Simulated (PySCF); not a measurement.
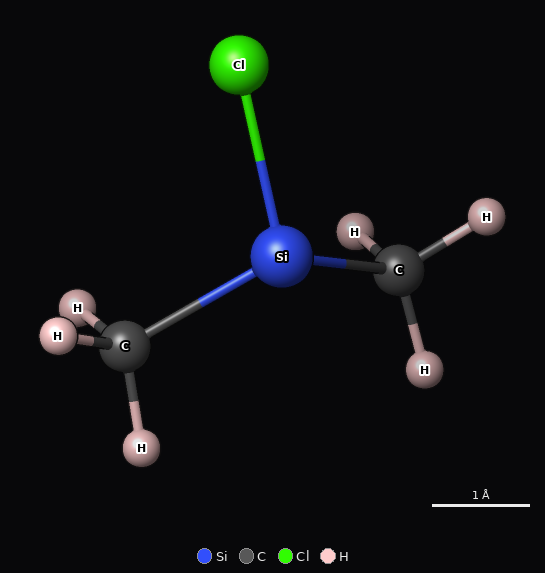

**Figure 1.** The structure as given in the input (ball-and-stick view, seen at a tilt). Bond lengths as drawn: Cl–Si 2.06 Å, C–H 1.09 Å and C–Si 1.91 Å.

## Geometry relaxation, with input and output: C2H6ClSi

The run: geometry relaxation of C2H6ClSi, multiplicity 2. Method and program: PBE0-D3(BJ)/def2-SVP geometry optimisation, gas phase (PySCF 2.14.0).

**Input file**
```
{"job": {"xc": "PBE0", "basis": "def2-SVP", "d3": "d3bj", "grid": 1, "kind": "geom"}, "charge": 0, "multiplicity": 2}
Si    -0.404625    -0.004874     0.283134
C     -0.709903     1.135594    -1.212840
C     -1.550178    -1.527554     0.274540
Cl    -0.774310     1.068179     1.999562
H     -1.742236     1.483155    -1.219212
H     -0.526251     0.618497    -2.149175
H     -0.067535     2.010622    -1.181895
H     -1.379007    -2.158042     1.141892
H     -2.593626    -1.215264     0.294079
H     -1.398664    -2.132696    -0.613533
```

The first line tells a small driver script what to run in PySCF; the rest is the geometry in Å.

Command:
```bash
OMP_NUM_THREADS=1 python <driver script> task.json out
```

**The program's output**
```
step   0  E = -828.88155287  max force = 0.016050
step   1  E = -828.88321678  max force = 0.003878
step   2  E = -828.88332612  max force = 0.001611
step   3  E = -828.88334011  max force = 0.000547
step   4  E = -828.88334665  max force = 0.000210
optimisation converged
```

**Trajectory as extended XYZ (Å, eV, eV/Å), 5 frames, from step=0 to step=4**
```
10
Properties=species:S:1:pos:R:3:forces:R:3 step=0 energy=-22555.01590
Si   -0.4046   -0.0049    0.2831   -0.1742  -0.4067  -0.8253
C    -0.7099    1.1356   -1.2128    0.0494  -0.4314   0.6698
C    -1.5502   -1.5275    0.2745    0.3950   0.6833   0.0455
Cl   -0.7743    1.0682    1.9996   -0.0962   0.2813   0.4335
H    -1.7422    1.4832   -1.2192   -0.4777   0.1186   0.0639
H    -0.5262    0.6185   -2.1492    0.1246  -0.3506  -0.4309
H    -0.0675    2.0106   -1.1819    0.3310   0.3757   0.0908
H    -1.3790   -2.1580    1.1419    0.1429  -0.2345   0.4335
H    -2.5936   -1.2153    0.2941   -0.4460   0.2123   0.0089
H    -1.3987   -2.1327   -0.6135    0.1513  -0.2481  -0.4897
10
Properties=species:S:1:pos:R:3:forces:R:3 step=1 energy=-22555.06118
Si   -0.3669   -0.0473    0.2298   -0.1914   0.1694   0.1994
C    -0.7204    1.1074   -1.2115    0.0364   0.0189  -0.0714
C    -1.5652   -1.4959    0.2774    0.0132  -0.0767  -0.0234
Cl   -0.6515    1.0577    1.9990    0.0548  -0.1313  -0.1940
H    -1.7715    1.4448   -1.1859    0.0303  -0.0377   0.0400
H    -0.5449    0.5949   -2.1718   -0.0042   0.0054   0.0352
H    -0.0759    1.9992   -1.1741   -0.0064  -0.0387   0.0129
H    -1.3989   -2.1226    1.1671    0.0152   0.0300  -0.0225
H    -2.6084   -1.1351    0.3041    0.0534   0.0375  -0.0017
H    -1.4401   -2.1277   -0.6175   -0.0014   0.0232   0.0254
10
Properties=species:S:1:pos:R:3:forces:R:3 step=2 energy=-22555.06415
Si   -0.4010   -0.0384    0.2583    0.0828  -0.0297  -0.0127
C    -0.6863    1.1020   -1.2045   -0.0513   0.0501  -0.0325
C    -1.5881   -1.4917    0.2655   -0.0584  -0.0337   0.0179
Cl   -0.7065    1.0590    2.0092   -0.0185   0.0029  -0.0066
H    -1.7323    1.4567   -1.2000    0.0376  -0.0029  -0.0112
H    -0.5010    0.5735   -2.1538   -0.0053   0.0044   0.0411
H    -0.0251    1.9809   -1.1601   -0.0153  -0.0297   0.0063
H    -1.4263   -2.1280    1.1492   -0.0089   0.0210  -0.0267
H    -2.6307   -1.1284    0.2880    0.0343  -0.0133  -0.0014
H    -1.4521   -2.1091   -0.6374    0.0030   0.0309   0.0258
10
Properties=species:S:1:pos:R:3:forces:R:3 step=3 energy=-22555.06453
Si   -0.3884   -0.0448    0.2508   -0.0108  -0.0108  -0.0242
C    -0.6909    1.1002   -1.2067    0.0066  -0.0030  -0.0009
C    -1.5886   -1.4890    0.2696    0.0123  -0.0064  -0.0023
Cl   -0.6885    1.0543    2.0002   -0.0006   0.0173   0.0281
H    -1.7357    1.4535   -1.1944   -0.0038   0.0027   0.0017
H    -0.5111    0.5725   -2.1563   -0.0010  -0.0010  -0.0018
H    -0.0296    1.9778   -1.1642    0.0032   0.0008  -0.0017
H    -1.4294   -2.1228    1.1541   -0.0026  -0.0040   0.0026
H    -2.6265   -1.1163    0.2933   -0.0006   0.0068   0.0002
H    -1.4591   -2.1084   -0.6315   -0.0028  -0.0024  -0.0016
10
Properties=species:S:1:pos:R:3:forces:R:3 step=4 energy=-22555.06471
Si   -0.3914   -0.0513    0.2541   -0.0046   0.0069   0.0051
C    -0.6753    1.0973   -1.2044   -0.0045  -0.0064   0.0039
C    -1.6036   -1.4856    0.2664    0.0108   0.0016   0.0000
Cl   -0.6903    1.0505    2.0046    0.0021  -0.0032  -0.0042
H    -1.7173    1.4591   -1.1967   -0.0028   0.0046  -0.0014
H    -0.4956    0.5682   -2.1531   -0.0006  -0.0023  -0.0037
H    -0.0071    1.9694   -1.1587    0.0055   0.0005   0.0014
H    -1.4515   -2.1229    1.1497   -0.0026  -0.0040   0.0030
H    -2.6383   -1.1042    0.2891   -0.0017   0.0055  -0.0004
H    -1.4774   -2.1038   -0.6360   -0.0017  -0.0031  -0.0036
```

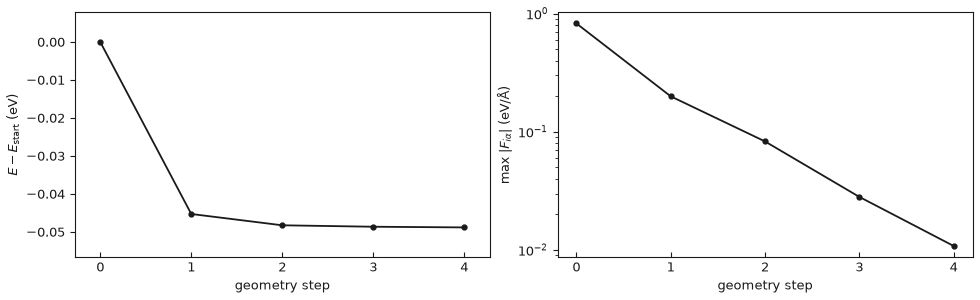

**Figure 2.** Progress of the relaxation, step by step (steps are counted from 0).

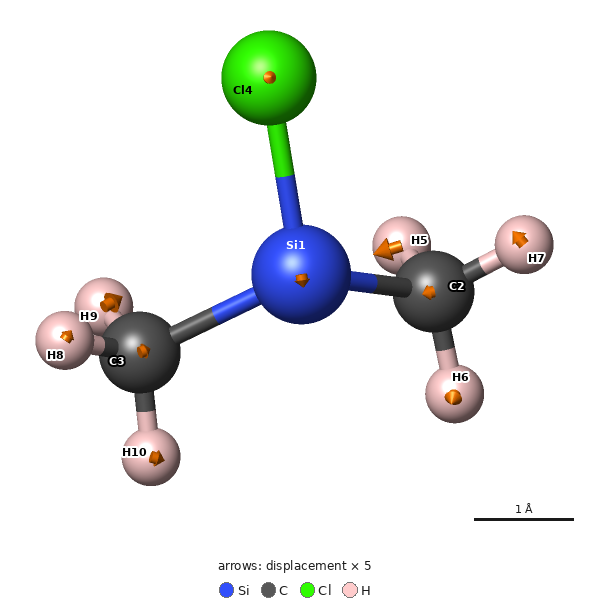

**Figure 3.** The starting structure with the displacements as orange arrows, magnified 5 times (ball-and-stick view, seen at a tilt). The two geometries are laid on each other by the best rigid fit. The energy falls by 0.049 eV in 4 geometry steps. Largest force component: 0.83 eV/Å at the start, 0.011 eV/Å at the end. H5 moves most after the best rigid fit: 0.062 Å. By element the largest moves are H 0.062 Å, Si 0.028 Å, C 0.025 Å, Cl 0.017 Å. Among the contacts that change: Si1–Cl4 2.058 → 2.090 Å, Si1–C2 1.906 → 1.878 Å, C2–H5 1.089 → 1.103 Å. (Atoms are counted from 1 in the order of the input.)

**Key numbers**

| quantity | value |
| --- | --- |
| outcome | converged |
| total energy | −828.883347 hartree |
| ⟨S²⟩ | 0.751 |
| dipole moment | 2.14 D |
| point group | Cs |
| hardware | 1 CPU thread, shared host |
| wall time | 22 s |
| peak memory | 0.41 GiB |

Hardware used: one thread of Arm Neoverse V2. The machine was shared with other jobs.
